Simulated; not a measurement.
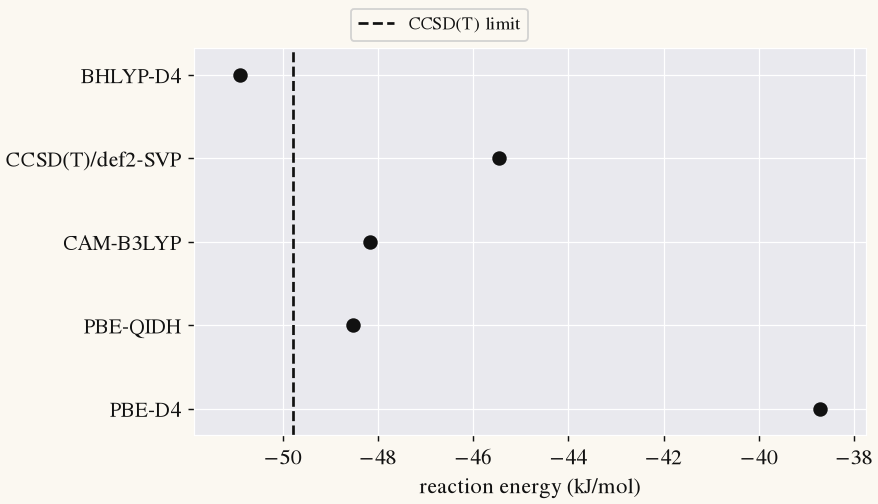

Electronic reaction energy of Si₄H₁₀ ([SiH3][SiH2][SiH2][SiH3]) + C₂H₆S₂ (CCSS) → C₂H₈S₂Si (CCSS[SiH3]) + Si₃H₈ ([SiH3][SiH2][SiH3]) (SMILES in brackets) at several levels (functionals in def2-TZVPP unless a basis is named), isolated molecules at PBE0-D4 triple-zeta geometries, minima by their frequencies, no zero-point or thermal terms. The line is frozen-core CCSD(T) at the basis limit (MP2 extrapolated from triple and quadruple zeta, plus CCSD(T) less MP2 in a smaller set). PBE-QIDH holds a correlation term that converges slowly with the basis, so part of the distance to the limit is basis error. No dispersion term is added to CAM-B3LYP and PBE-QIDH. The distance of CCSD(T)/def2-SVP to the limit includes basis error.

**What range do the values span, the line included?**

From −50.9 kJ/mol (BHLYP-D4) to −38.7 kJ/mol (PBE-D4).

**Which level comes closest to the line (CCSD(T) limit), and which misses most?**

Closest BHLYP-D4 (−50.9 kJ/mol), against −49.8 kJ/mol; farthest PBE-D4 (−38.7 kJ/mol).

Caveats: one conformer of each flexible molecule.
